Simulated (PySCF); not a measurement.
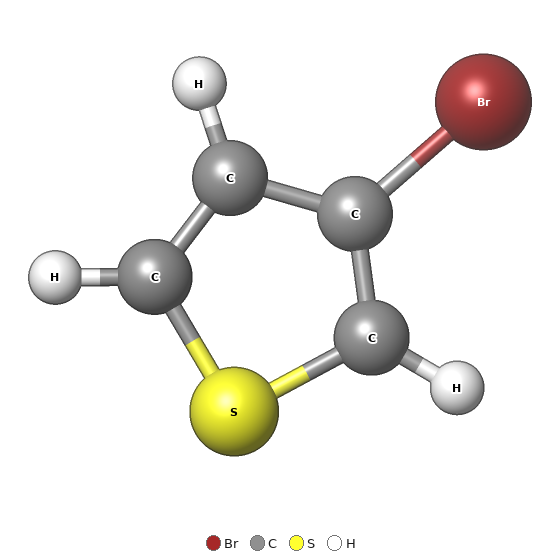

Structure of C₄H₃BrS, SMILES Brc1ccsc1.

Simulated rotational absorption lines between 2 and 8 GHz at 5 K: rigid rotor with the equilibrium constants and dipole of one optimised conformer (PBE0-D3(BJ)/def2-SVP, PySCF), commonest isotopes; no centrifugal distortion, hyperfine structure, internal rotation or nuclear-spin weights; lines within 1 MHz of each other are summed.

### What are the rotational constants, and what kind of rotor is it?

Rotational constants A, B, C = 7.102, 0.9327, 0.8244 GHz; Ray's κ = −0.97, a near-prolate asymmetric top.

### Which dipole components drive the lines?

|μa|, |μb|, |μc| = 1.14, 0.37, 0.00 D; a-type lines carry 87 % of the intensity in this range.

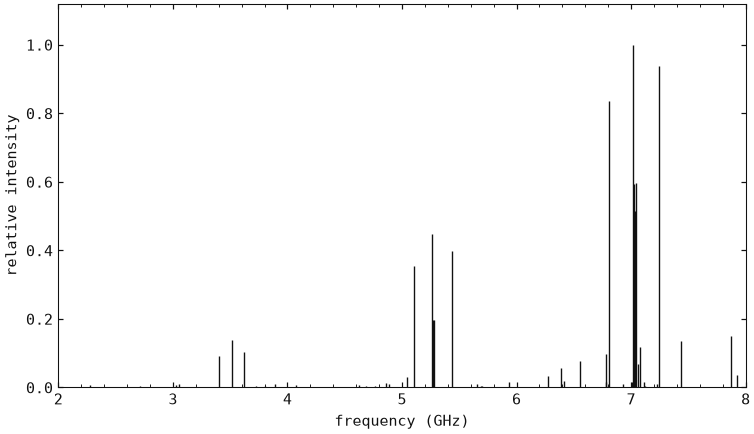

Caveats: coarse grid, loose stop and no frequency check, small forces are noise and the end may be a saddle.

The PBE0-D3(BJ)/def2-SVP geometry optimisation behind this (9 atoms in its input) needed 35 s (wall time) on one thread (processor not recorded).
